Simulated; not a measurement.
Geometry relaxation, with input and output: C$_{2}$H$_{5}$Si

C$_{2}$H$_{5}$Si, multiplicity 2, SMILES C=C[SiH2], computed with HF/STO-3G, UHF.

The geometry comes from this level: PBE0-D4/def2-TZVP. Figures and captions count atoms from 1; the log counts them from 0 in places.

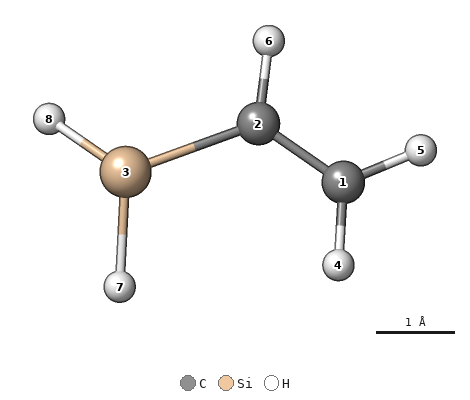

Fig. 1: The input geometry (ball-and-stick view, seen at a tilt; atoms are numbered from 1 in the order of the input).

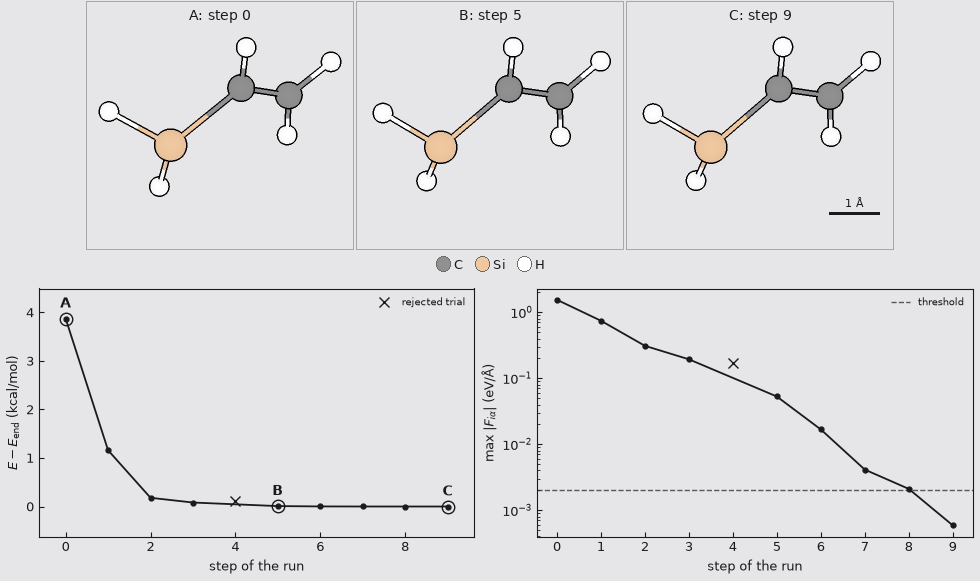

Fig. 2: Frames of the relaxation (ball-and-stick view, seen at a tilt) above the curves, on which the letters mark them (the first geometry is step 0 here and step 1 in the log).

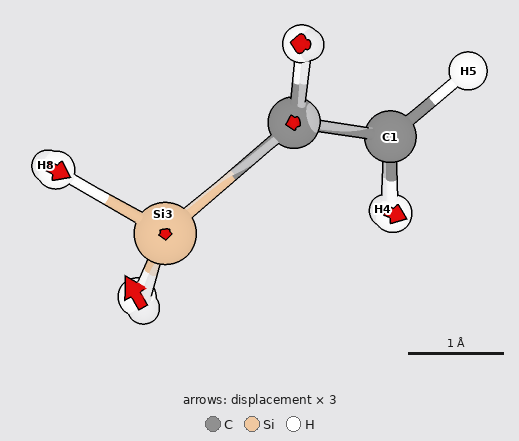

Fig. 3: Start (faint) and end (solid) with the displacements as red arrows, magnified 3 times (ball-and-stick view, seen at a tilt). The two geometries are laid on each other by the best rigid fit. The energy falls by 3.87 kcal/mol in 9 geometry steps. Largest force component: 1.5 eV/Å at the start, 0.00059 eV/Å at the end. The line search rejected the trial step at point 4 (counted from 0) and went back. The largest move after the best rigid fit is that of H7, 0.14 Å. By element the largest moves are H 0.14 Å, C 0.05 Å, Si 0.04 Å. Distances before and after: Si3–H7 1.487 → 1.425 Å, C1–C2 1.338 → 1.372 Å, C2–Si3 1.837 → 1.819 Å. Among the angles that change: C2–Si3–H8 113.3° → 110.5°, H7–Si3–H8 112.2° → 109.9°. (Atoms are counted from 1 in the order of the input.)

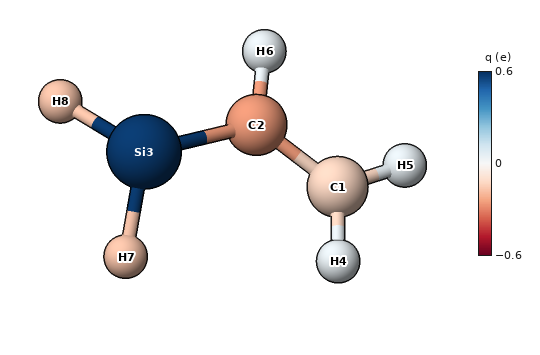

Fig. 4: Mulliken charges, as the colour of each atom (ball-and-stick view, seen at a tilt; atoms are numbered from 1 in the order of the input; Mulliken charges depend strongly on the basis). By element: C −0.25 to −0.13, Si +0.57 and H −0.16 to +0.05 e.

The input and output of the run follow.

### Input file
```yaml
basis:
  gaussian:
    orbitals: STO-3G
crystal:
  periodic: [false, false, false]
  atoms:
    - {symbol: C, position_ang: [-0.408600, 0.930200, -0.877900]}
    - {symbol: C, position_ang: [-0.357700, 0.348900, 0.326600]}
    - {symbol: Si, position_ang: [0.886400, -0.913500, 0.807600]}
    - {symbol: H, position_ang: [0.266200, 0.644900, -1.679900]}
    - {symbol: H, position_ang: [-1.129000, 1.708400, -1.111700]}
    - {symbol: H, position_ang: [-1.056700, 0.689200, 1.089200]}
    - {symbol: H, position_ang: [1.531500, -1.544100, -0.375100]}
    - {symbol: H, position_ang: [0.360000, -1.921200, 1.765400]}
relax:
  f_tol: 0.002
magnetization:
  spin_polarized: true
  initial_magnetization: 1
output: {orbitals: {seedname: orbitals}}
hamiltonian:
  xc: hf
```

Launched with:
```bash
dft run molecule.yaml --threads 1 --pin off --max-ram 3480MiB --events-out events.jsonl --progress --plain --runs-dir runs
```

### Log
```
The last accepted step is kept in runs//last_step.txt (removed where the run ends without a failure and the disk answers)
Functional definition: HF
  name "HF"
  exchange = exact_x
  correlation = 0
328 factors; integrals over basis functions are off by at most 1.3e-5 eV
mean field evaluation 1: about -9882.7504 eV, gradient 8.4e0 eV
mean field evaluation 2: about -9882.7973 eV, gradient 8.3e0 eV
mean field evaluation 4: about -9883.7837 eV, gradient 1.3e0 eV
mean field evaluation 8: about -9883.9606 eV, gradient 8.8e-1 eV
mean field evaluation 16: about -9884.0399 eV, gradient 2.1e-5 eV
mean field -9884.03987360 eV, -363.2317657118 hartree, gradient 2.1e-5 eV, S^2 1.061722; 0 other end points of the search recorded, 0 dependent functions left out
the calculation of the forces begins
reference -9884.03987360 eV, -363.2317657118 hartree; 16, 15 occupied and 8, 9 virtual orbitals, 328 factors
relax step   1: F+E_penalty+E_count = -9884.03987360 eV  Δ(F+E_penalty+E_count) = +0.000e0 eV  max|allowed force component| = 1.545e0 eV/Å  Δτ_max = 0.0000 Å  (44 SCF iters, accepted)
these checks for a lower state are left out or cut short: starts, cluster_reference, orbital_swaps, neighbouring_geometries, increment
328 factors; integrals over basis functions are off by at most 1.5e-5 eV
mean field -9884.15757532 eV, -363.2360911705 hartree, gradient 1.4e-5 eV, S^2 1.112162; 0 other end points of the search recorded, 0 dependent functions left out
the calculation of the forces begins
reference -9884.15757532 eV, -363.2360911705 hartree; 16, 15 occupied and 8, 9 virtual orbitals, 328 factors
relax step   2: F+E_penalty+E_count = -9884.15757532 eV  Δ(F+E_penalty+E_count) = -1.177e-1 eV  max|allowed force component| = 7.436e-1 eV/Å  Δτ_max = 0.1234 Å  (39 SCF iters, accepted)
these checks for a lower state are left out or cut short: starts, cluster_reference, orbital_swaps, neighbouring_geometries, increment
328 factors; integrals over basis functions are off by at most 1.3e-5 eV
mean field evaluation 32: about -9884.2000 eV, gradient 1.3e-5 eV
mean field -9884.20003687 eV, -363.2376516036 hartree, gradient 1.3e-5 eV, S^2 1.122150; 0 other end points of the search recorded, 0 dependent functions left out
the calculation of the forces begins
reference -9884.20003687 eV, -363.2376516036 hartree; 16, 15 occupied and 8, 9 virtual orbitals, 328 factors
relax step   3: F+E_penalty+E_count = -9884.20003687 eV  Δ(F+E_penalty+E_count) = -4.246e-2 eV  max|allowed force component| = 3.100e-1 eV/Å  Δτ_max = 0.0626 Å  (37 SCF iters, accepted)
these checks for a lower state are left out or cut short: starts, cluster_reference, orbital_swaps, neighbouring_geometries, increment
328 factors; integrals over basis functions are off by at most 1.3e-5 eV
mean field -9884.20428094 eV, -363.2378075702 hartree, gradient 1.4e-5 eV, S^2 1.123924; 0 other end points of the search recorded, 0 dependent functions left out
the calculation of the forces begins
reference -9884.20428094 eV, -363.2378075702 hartree; 16, 15 occupied and 8, 9 virtual orbitals, 328 factors
relax step   4: F+E_penalty+E_count = -9884.20428094 eV  Δ(F+E_penalty+E_count) = -4.244e-3 eV  max|allowed force component| = 1.936e-1 eV/Å  Δτ_max = 0.0179 Å  (30 SCF iters, accepted)
these checks for a lower state are left out or cut short: starts, cluster_reference, orbital_swaps, neighbouring_geometries, increment
328 factors; integrals over basis functions are off by at most 1.2e-5 eV
mean field -9884.20304109 eV, -363.2377620067 hartree, gradient 1.3e-5 eV, S^2 1.122034; 0 other end points of the search recorded, 0 dependent functions left out
the calculation of the forces begins
reference -9884.20304109 eV, -363.2377620067 hartree; 16, 15 occupied and 8, 9 virtual orbitals, 328 factors
relax step   5: F+E_penalty+E_count = -9884.20304109 eV  Δ(F+E_penalty+E_count) = +1.240e-3 eV  max|allowed force component| = 1.681e-1 eV/Å  Δτ_max = 0.0744 Å  (38 SCF iters, rejected (line search))
these checks for a lower state are left out or cut short: starts, cluster_reference, orbital_swaps, neighbouring_geometries, increment
328 factors; integrals over basis functions are off by at most 1.3e-5 eV
mean field -9884.20746246 eV, -363.2379244891 hartree, gradient 2.4e-5 eV, S^2 1.126155; 0 other end points of the search recorded, 0 dependent functions left out
the calculation of the forces begins
reference -9884.20746246 eV, -363.2379244891 hartree; 16, 15 occupied and 8, 9 virtual orbitals, 328 factors
relax step   6: F+E_penalty+E_count = -9884.20746246 eV  Δ(F+E_penalty+E_count) = -3.182e-3 eV  max|allowed force component| = 5.289e-2 eV/Å  Δτ_max = 0.0371 Å  (28 SCF iters, accepted)
these checks for a lower state are left out or cut short: starts, cluster_reference, orbital_swaps, neighbouring_geometries, increment
328 factors; integrals over basis functions are off by at most 1.3e-5 eV
mean field -9884.20776330 eV, -363.2379355445 hartree, gradient 1.3e-5 eV, S^2 1.127433; 0 other end points of the search recorded, 0 dependent functions left out
the calculation of the forces begins
reference -9884.20776330 eV, -363.2379355445 hartree; 16, 15 occupied and 8, 9 virtual orbitals, 328 factors
relax step   7: F+E_penalty+E_count = -9884.20776330 eV  Δ(F+E_penalty+E_count) = -3.008e-4 eV  max|allowed force component| = 1.676e-2 eV/Å  Δτ_max = 0.0290 Å  (30 SCF iters, accepted)
these checks for a lower state are left out or cut short: starts, cluster_reference, orbital_swaps, neighbouring_geometries, increment
328 factors; integrals over basis functions are off by at most 1.3e-5 eV
mean field evaluation 64: about -9884.2078 eV, gradient 7.9e-2 eV
mean field -9884.20782940 eV, -363.2379379736 hartree, gradient 1.3e-5 eV, S^2 1.127882; 0 other end points of the search recorded, 0 dependent functions left out
the calculation of the forces begins
reference -9884.20782940 eV, -363.2379379736 hartree; 16, 15 occupied and 8, 9 virtual orbitals, 328 factors
relax step   8: F+E_penalty+E_count = -9884.20782940 eV  Δ(F+E_penalty+E_count) = -6.610e-5 eV  max|allowed force component| = 4.129e-3 eV/Å  Δτ_max = 0.0091 Å  (32 SCF iters, accepted)
these checks for a lower state are left out or cut short: starts, cluster_reference, orbital_swaps, neighbouring_geometries, increment
328 factors; integrals over basis functions are off by at most 1.3e-5 eV
mean field -9884.20783895 eV, -363.2379383248 hartree, gradient 1.3e-5 eV, S^2 1.127780; 0 other end points of the search recorded, 0 dependent functions left out
the calculation of the forces begins
reference -9884.20783895 eV, -363.2379383248 hartree; 16, 15 occupied and 8, 9 virtual orbitals, 328 factors
relax step   9: F+E_penalty+E_count = -9884.20783895 eV  Δ(F+E_penalty+E_count) = -9.557e-6 eV  max|allowed force component| = 2.107e-3 eV/Å  Δτ_max = 0.0021 Å  (33 SCF iters, accepted)
these checks for a lower state are left out or cut short: starts, cluster_reference, orbital_swaps, neighbouring_geometries, increment
328 factors; integrals over basis functions are off by at most 1.3e-5 eV
mean field -9884.20783938 eV, -363.2379383406 hartree, gradient 1.3e-5 eV, S^2 1.127823; 0 other end points of the search recorded, 0 dependent functions left out
the calculation of the forces begins
reference -9884.20783938 eV, -363.2379383406 hartree; 16, 15 occupied and 8, 9 virtual orbitals, 328 factors
relax step  10: F+E_penalty+E_count = -9884.20783938 eV  Δ(F+E_penalty+E_count) = -4.296e-7 eV  max|allowed force component| = 5.912e-4 eV/Å  Δτ_max = 0.0002 Å  (33 SCF iters, accepted)
328 factors; integrals over basis functions are off by at most 1.3e-5 eV
mean field evaluation 96: about -9884.0203 eV, gradient 1.3e0 eV
mean field -9884.20783938 eV, -363.2379383406 hartree, gradient 1.3e-5 eV, S^2 1.127823; 1 other end points of the search recorded, 0 dependent functions left out
the calculation of the forces begins
reference -9884.20783938 eV, -363.2379383406 hartree; 16, 15 occupied and 8, 9 virtual orbitals, 328 factors
Total energy: -9884.20783938 eV, -363.2379383406 hartree
Atom 0 at    -0.396025     0.948182    -0.885111 Å, force    -0.000275     0.000090    -0.000147 eV/Å
Atom 1 at    -0.346463     0.296463     0.320795 Å, force    -0.000261    -0.000221     0.000326 eV/Å
Atom 2 at     0.927231    -0.905975     0.809600 Å, force     0.000272     0.000591     0.000433 eV/Å
Atom 3 at     0.296352     0.727899    -1.687762 Å, force     0.000111    -0.000009    -0.000106 eV/Å
Atom 4 at    -1.139477     1.703939    -1.104869 Å, force     0.000244    -0.000064     0.000084 eV/Å
Atom 5 at    -1.069786     0.610495     1.064678 Å, force     0.000186    -0.000159    -0.000129 eV/Å
Atom 6 at     1.418628    -1.606353    -0.330454 Å, force    -0.000145    -0.000240    -0.000231 eV/Å
Atom 7 at     0.401641    -1.831849     1.757323 Å, force    -0.000132     0.000011    -0.000232 eV/Å
Dipole moment:     0.142311     0.051264     0.102010 e Å
```

### Trajectory as extended XYZ (Å, eV, eV/Å), 10 frames, from step=1 to step=10
```
8
Properties=species:S:1:pos:R:3:forces:R:3 step=1 energy=-9884.03987
C    -0.4086    0.9302   -0.8779   -0.1186   0.7825  -1.3197
C    -0.3577    0.3489    0.3266    0.1814  -1.2717   1.5450
Si    0.8864   -0.9135    0.8076    0.3174  -1.1385  -0.0384
H     0.2662    0.6449   -1.6799   -0.1623   0.1266   0.0622
H    -1.1290    1.7084   -1.1117    0.1525  -0.0901  -0.0855
H    -1.0567    0.6892    1.0892    0.1414  -0.0257  -0.2177
H     1.5315   -1.5441   -0.3751   -0.9399   0.5757   1.2549
H     0.3600   -1.9212    1.7654    0.4281   1.0412  -1.2008
8
Properties=species:S:1:pos:R:3:forces:R:3 step=2 energy=-9884.15757
C    -0.4021    0.9215   -0.8818   -0.1162   0.2537  -0.4095
C    -0.3710    0.2840    0.3198    0.5439   0.0163   0.7436
Si    0.9521   -0.8655    0.8473   -0.5507  -0.4616  -0.5734
H     0.2714    0.6633   -1.6892    0.0236   0.0119   0.0117
H    -1.1078    1.7126   -1.1027   -0.0588  -0.0586  -0.0387
H    -1.0475    0.6430    1.0871   -0.1654  -0.0085  -0.1199
H     1.4229   -1.5499   -0.3168    0.2243   0.1697   0.0874
H     0.3741   -1.8661    1.6805    0.0992   0.0771   0.2988
8
Properties=species:S:1:pos:R:3:forces:R:3 step=3 energy=-9884.20004
C    -0.3932    0.9420   -0.8806   -0.1495   0.1000  -0.1108
C    -0.3315    0.3281    0.3402    0.1005  -0.3100   0.2226
Si    0.9350   -0.9001    0.8312   -0.1929   0.0597  -0.1927
H     0.2822    0.6874   -1.6874    0.0429   0.0278   0.0187
H    -1.1479    1.6828   -1.1248    0.0940  -0.0573   0.0621
H    -1.0563    0.6406    1.0865    0.0770   0.0475  -0.0983
H     1.4346   -1.5657   -0.3292    0.0217   0.0612   0.0480
H     0.3692   -1.8723    1.7084    0.0064   0.0711   0.0506
8
Properties=species:S:1:pos:R:3:forces:R:3 step=4 energy=-9884.20428
C    -0.4029    0.9331   -0.8854   -0.0031   0.1369  -0.0581
C    -0.3412    0.3143    0.3341    0.1324  -0.1936   0.1522
Si    0.9285   -0.9058    0.8242   -0.1493   0.1104  -0.0935
H     0.2884    0.6988   -1.6855   -0.0285  -0.0281   0.0044
H    -1.1430    1.6899   -1.1188    0.0343  -0.0414   0.0322
H    -1.0507    0.6452    1.0857   -0.0005  -0.0152  -0.0727
H     1.4407   -1.5674   -0.3313   -0.0071   0.0019   0.0319
H     0.3724   -1.8653    1.7212    0.0218   0.0292   0.0037
8
Properties=species:S:1:pos:R:3:forces:R:3 step=5 energy=-9884.20304 accepted=F
C    -0.3976    0.9507   -0.8815    0.0814   0.0433  -0.1451
C    -0.3361    0.2910    0.3159   -0.0966   0.0498  -0.0515
Si    0.9427   -0.9067    0.8051   -0.1288   0.0590   0.0785
H     0.2917    0.7455   -1.6897    0.0383   0.0082  -0.0307
H    -1.1436    1.7074   -1.0884   -0.0255  -0.0239  -0.0060
H    -1.0780    0.5966    1.0433    0.0624  -0.0545   0.1681
H     1.4166   -1.6341   -0.3222    0.0316  -0.0082  -0.0811
H     0.3964   -1.8076    1.7616    0.0372  -0.0737   0.0677
8
Properties=species:S:1:pos:R:3:forces:R:3 step=6 energy=-9884.20746
C    -0.3974    0.9440   -0.8843    0.0044   0.0248  -0.0283
C    -0.3422    0.3025    0.3257    0.0188  -0.0412   0.0354
Si    0.9294   -0.9055    0.8143   -0.0529   0.0252  -0.0177
H     0.2921    0.7172   -1.6877   -0.0036   0.0017   0.0009
H    -1.1416    1.6982   -1.1082    0.0064  -0.0054   0.0086
H    -1.0628    0.6200    1.0711    0.0070  -0.0022  -0.0125
H     1.4272   -1.5934   -0.3310   -0.0015  -0.0021   0.0113
H     0.3873   -1.8403    1.7442    0.0214  -0.0009   0.0023
8
Properties=species:S:1:pos:R:3:forces:R:3 step=7 energy=-9884.20776
C    -0.3952    0.9507   -0.8849    0.0025  -0.0068  -0.0063
C    -0.3456    0.2956    0.3189   -0.0023  -0.0168   0.0045
Si    0.9289   -0.9066    0.8077   -0.0055   0.0136  -0.0047
H     0.2982    0.7337   -1.6876    0.0011   0.0057   0.0011
H    -1.1407    1.7047   -1.1033   -0.0012   0.0024  -0.0038
H    -1.0725    0.6039    1.0616    0.0060   0.0089   0.0059
H     1.4147   -1.6138   -0.3306   -0.0008   0.0022   0.0030
H     0.4043   -1.8254    1.7624    0.0002  -0.0092   0.0003
8
Properties=species:S:1:pos:R:3:forces:R:3 step=8 energy=-9884.20783
C    -0.3960    0.9482   -0.8852   -0.0005   0.0015  -0.0006
C    -0.3458    0.2967    0.3209   -0.0035   0.0038   0.0006
Si    0.9272   -0.9063    0.8098    0.0037   0.0023   0.0000
H     0.2970    0.7292   -1.6876   -0.0012  -0.0037  -0.0012
H    -1.1408    1.7026   -1.1054    0.0041   0.0003   0.0031
H    -1.0689    0.6111    1.0649   -0.0027  -0.0030  -0.0005
H     1.4183   -1.6065   -0.3304    0.0008  -0.0017  -0.0010
H     0.4011   -1.8322    1.7572   -0.0008   0.0006  -0.0004
8
Properties=species:S:1:pos:R:3:forces:R:3 step=9 energy=-9884.20784
C    -0.3960    0.9481   -0.8851   -0.0002   0.0012   0.0007
C    -0.3465    0.2965    0.3208    0.0020  -0.0020  -0.0006
Si    0.9274   -0.9058    0.8096   -0.0021  -0.0009   0.0012
H     0.2963    0.7278   -1.6878    0.0005  -0.0002   0.0000
H    -1.1393    1.7040   -1.1048   -0.0011   0.0003  -0.0009
H    -1.0698    0.6103    1.0647   -0.0007   0.0013   0.0007
H     1.4185   -1.6063   -0.3305    0.0007  -0.0003  -0.0006
H     0.4016   -1.8317    1.7573    0.0010   0.0006  -0.0005
8
Properties=species:S:1:pos:R:3:forces:R:3 step=10 energy=-9884.20784
C    -0.3960    0.9482   -0.8851   -0.0003   0.0001  -0.0001
C    -0.3465    0.2965    0.3208   -0.0003  -0.0002   0.0003
Si    0.9272   -0.9060    0.8096    0.0003   0.0006   0.0004
H     0.2964    0.7279   -1.6878    0.0001   0.0000  -0.0001
H    -1.1395    1.7039   -1.1049    0.0002  -0.0001   0.0001
H    -1.0698    0.6105    1.0647    0.0002  -0.0002  -0.0001
H     1.4186   -1.6064   -0.3305   -0.0001  -0.0002  -0.0002
H     0.4016   -1.8318    1.7573   -0.0001   0.0000  -0.0002
```

### Summary

| quantity | value |
| --- | --- |
| outcome | converged |
| total energy | −363.237938 hartree |
| basis functions | 24 |
| largest force | 0.001 eV/Å |
| ⟨S²⟩ | 1.128 |
| SCF solution under orbital rotations | stable |
| HOMO (either spin) | −6.61 eV |
| LUMO (either spin) | 6.36 eV |
| dipole moment | 0.88 D |
| hardware | 1 thread of AMD EPYC (Zen 5), 16 GiB of memory available, shared host |
| wall time | 1.9 s |
| peak memory | 0.1 GiB |

### Remarks

⟨S²⟩ is 1.13 against 0.75 for a pure state: the solution is spin-contaminated.
